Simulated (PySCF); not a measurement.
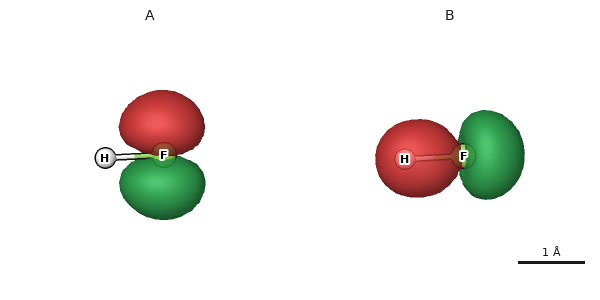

Figure 1: HF. Two frontier orbitals, each drawn at the value that holds 80 % of its norm (green and red are the two phases), in no order; of a degenerate pair one member is drawn.

Computed with PBE0/pcseg-1, non-relativistic, at a bond length of 0.926 Å in PySCF 2.14.0.

Name the orbitals and rank them from lowest to highest energy.

Answer. Orbital B: σ, occupied, −15.08 eV; mainly on F (80 %).
Orbital A: π, occupied, −11.32 eV; mainly on F (100 %).
